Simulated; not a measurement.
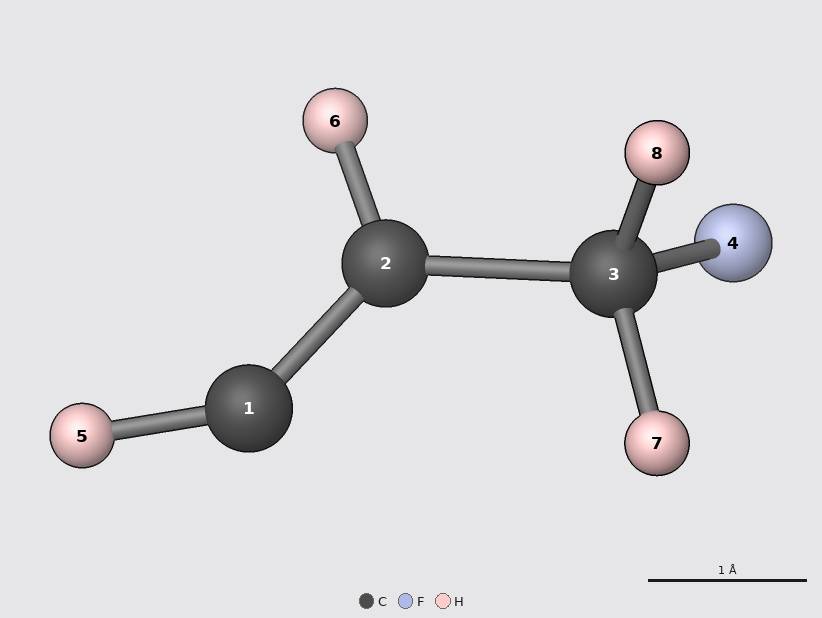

Simulated data, not a measurement (program: the program).

The view is orthographic, and the bar gives the scale. Charge 0, doublet. Geometry: relaxed with PBE0-D4/def2-TZVP with one coordinate held away from its value at the minimum.

Write Cartesian coordinates in Å in the frame of the picture: x to the right, y up, z towards the viewer, origin at the mean of the atomic positions.

```xyz
8
C3H4F
C   -1.37  -0.74   0.13
C   -0.50   0.19  -0.17
C    0.95   0.12   0.16
F    1.71   0.32  -0.97
H   -2.43  -0.91   0.03
H   -0.82   1.10  -0.69
H    1.23  -0.96   0.63
H    1.23   0.89   0.89
```

Cost: the run behind this (8 atoms in its input) took 7 s on 4 threads (processor not recorded). The program was a development build.
